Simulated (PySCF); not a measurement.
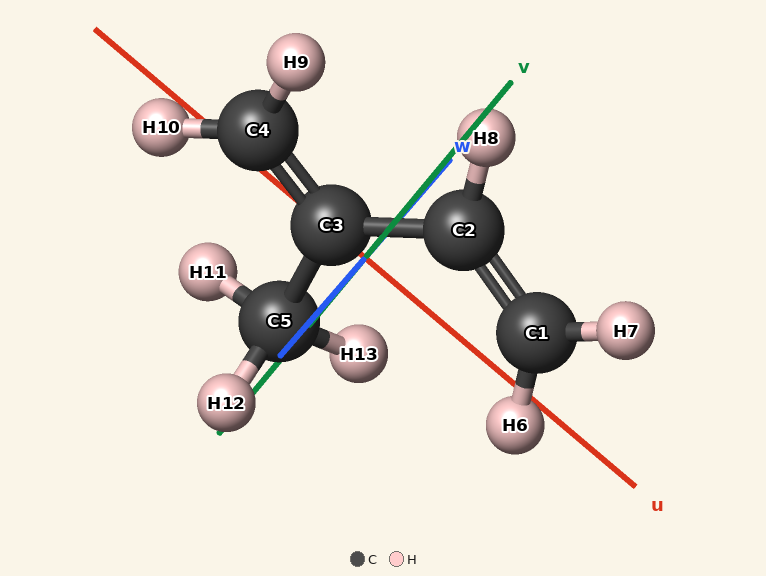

The lines u, v and w are the principal axes of the static dipole polarisability. Geometry: a frame of a GFN2-xTB molecular-dynamics simulation, not a minimum. Level of theory: PBE0/def2-SVPD (PySCF 2.14.0).

Along which axis is the molecule most polarisable, and along which least?

Most along u (close to the long direction C1···C4), least along w.

Give the three principal values.

u 84.8, v 61.2, w 43.7 bohr³; mean 63.2, anisotropy 35.7 bohr³.

Cost: the TDDFT PBE0/def2-SVPD run behind this (13 atoms in its input) took 20 s of wall time on one thread of Arm Neoverse N1, with a peak memory of 0.73 GiB. The host was shared, so the time is rough.
